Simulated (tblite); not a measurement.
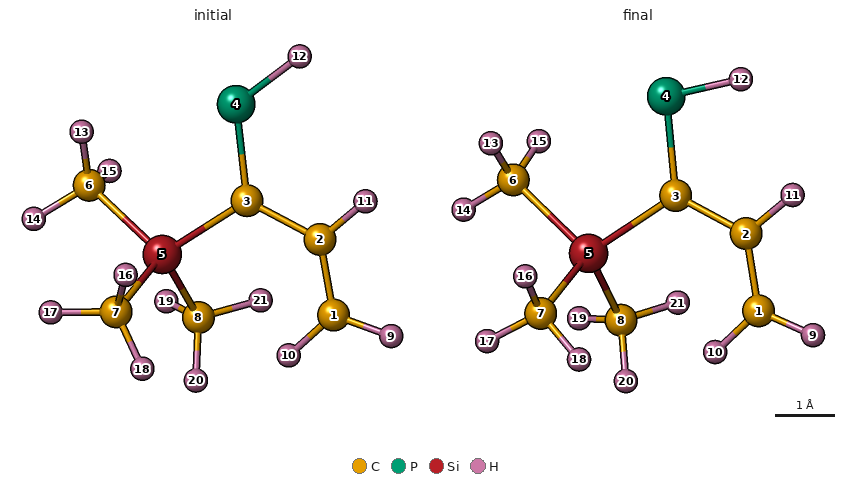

The structure of C₆H₁₃PSi before (left) and after (right) a relaxation, at one scale.

Style: ball-and-stick. Shown at a tilt.

The calculation used tblite 0.8.0, GFN2-xTB geometry optimisation, gas phase. 

> Summarise the run.

The largest move after the best rigid fit is that of H15, 0.64 Å. By element the largest moves are H 0.64 Å, P 0.26 Å, C 0.17 Å, Si 0.05 Å. Among the contacts that change: C3–Si5 1.848 → 1.907 Å, C7–H16 1.136 → 1.086 Å, P4–H12 1.462 → 1.414 Å, Si5–C7 1.868 → 1.910 Å. Among the angles between lasting bonds that change: C3–P4–H12 120.6° → 97.5°, H17–C7–H18 115.1° → 107.7°, Si5–C7–H16 105.0° → 111.0°. Among other motions, groups turn about Si5–C7 by about 25°, Si5–C6 by about 25°. Over 96 geometry steps the energy falls by 20.6 kcal/mol.

The GFN2-xTB geometry optimisation behind this (21 atoms in its input) took 1.5 s (wall time) on one thread of Arm Neoverse N1, with a peak memory of 0.18 GiB. The host was shared, so the time is rough.
